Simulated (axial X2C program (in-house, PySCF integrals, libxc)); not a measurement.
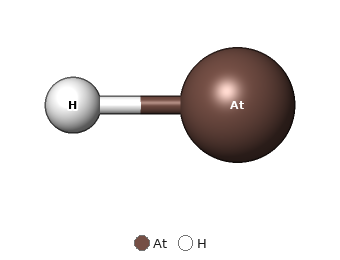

Figure 1. The molecule at the reference distance of 1.730 Å.

## AtH: relativistic diatomic calculation

- system: AtH, single determinant with M_S = 0 and |Λ| = 0.
- method: PBE0, spin-free X2C-1e, At dyall-cv3z, H dyall-v3z (cores contracted) (axial X2C program (in-house, PySCF integrals, libxc))

## Input
```
{"zs": [85, 1], "q": 0, "bas": ["dyall-cv3z", "dyall-v3z"], "levels": ["PBE0", "HF", "PBEsol"], "cc": true, "r0": 1.79, "thr": -1.0, "nmax": 90, "npts": 10, "nst": 2, "ntry": 6}
```

The line is the task of a batch: nuclear charges, charge, bases, the levels to run, a first guess of the distance and further settings. This report covers PBE0 without spin-orbit coupling. The log is that of the reference distance 1.73 Å, started from orbitals converged before.

The run was one of a batch that the task file lists, launched with:
```bash
python <driver script> task.json out
```

## Output
```
spin-free X2C-1e  PBE0
basis functions 165  fitting functions 914  grid points 5074
iter        total energy     max residual
   1     -22874.275406299     3.97e-05
   2     -22874.275406267     5.67e-05
   3     -22874.275406331     7.78e-07
   4     -22874.275406331     2.24e-07
converged
one-electron -31272.49357342  Coulomb 8793.53605342  exact exchange -103.76464029  xc functional -317.55328241  nuclear repulsion 26.00003637
```

## The points of the curve

| R (Å) | E (hartree) | dipole (D; origin at the first atom, positive when the second is positive) | highest filled (eV) | lowest empty (eV) |
| --- | --- | --- | --- | --- |
| 1.505 | −22874.259876 | 0.21 | −7.58 | −0.27 |
| 1.574 | −22874.269900 | 0.18 | −7.56 | −0.57 |
| 1.626 | −22874.273932 | 0.15 | −7.55 | −0.81 |
| 1.678 | −22874.275613 | 0.13 | −7.55 | −1.06 |
| 1.730 | −22874.275406 | 0.11 | −7.54 | −1.31 |
| 1.790 | −22874.273282 | 0.09 | −7.54 | −1.60 |
| 1.851 | −22874.269583 | 0.08 | −7.53 | −1.89 |
| 1.929 | −22874.263143 | 0.06 | −7.53 | −2.25 |
| 2.024 | −22874.253520 | 0.05 | −7.53 | −2.66 |
| 2.163 | −22874.237682 | 0.05 | −7.53 | −3.23 |

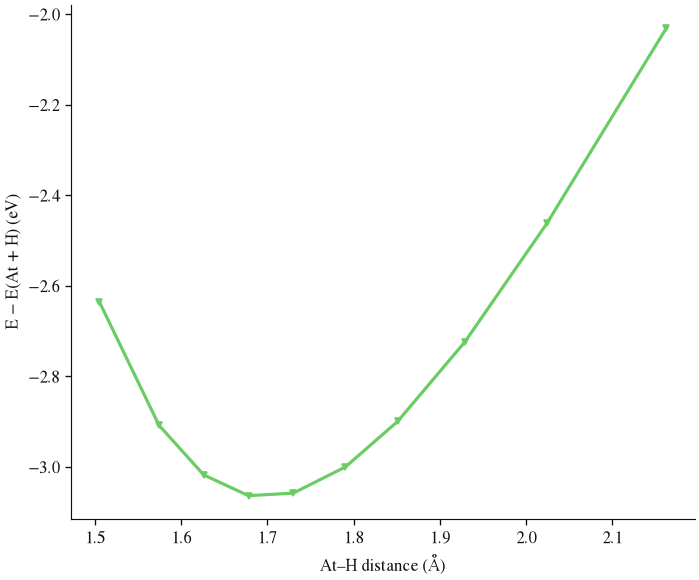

Figure 2. Energy at 10 bond lengths, for one set of occupations held fixed; the line joins the points. A polynomial of degree 6 through 9 points gives rₑ = 1.697 Å, ωₑ = 2179 cm⁻¹, ωₑxₑ = 30 cm⁻¹ and Bₑ = 5.834 cm⁻¹. The minimum lies 3.07 eV below At + H, each computed as one determinant at the same level.

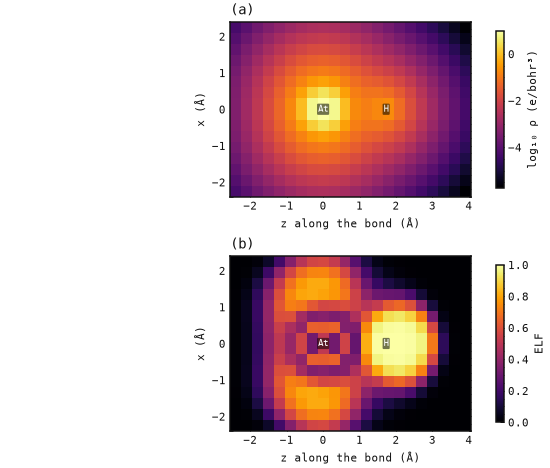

Figure 3. (a) electron density on a logarithmic scale; (b) electron localisation function, in a plane that holds the axis, at 1.73 Å, on points 0.3 Å apart (one half computed, the other mirrored); the structure near the nuclei is finer than these points.

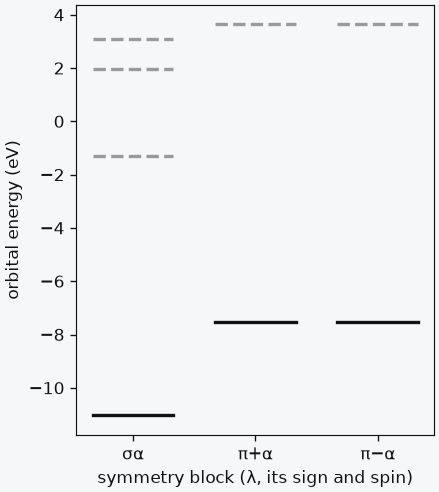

Figure 4. Orbital energies near the frontier at 1.73 Å, filled (solid) and empty (dashed); a label such as π−α means λ = −1 and α spin, and the β levels equal the α ones. The highest filled orbital (π+α; 97 % At p, 2 % H p) lies at −7.54 eV, the lowest empty one (σα; 36 % H s, 29 % At p) at −1.31 eV.

## Results in brief

- outcome: converged
- bond length rₑ: 1.697 Å
- ωₑ: 2179 cm⁻¹
- energy at the minimum: −22874.27573 hartree
- depth below the fragments: 3.07 eV
- hardware: 1 thread of Arm Neoverse V1, 24 GiB of memory available, shared host
- wall time: 2 s
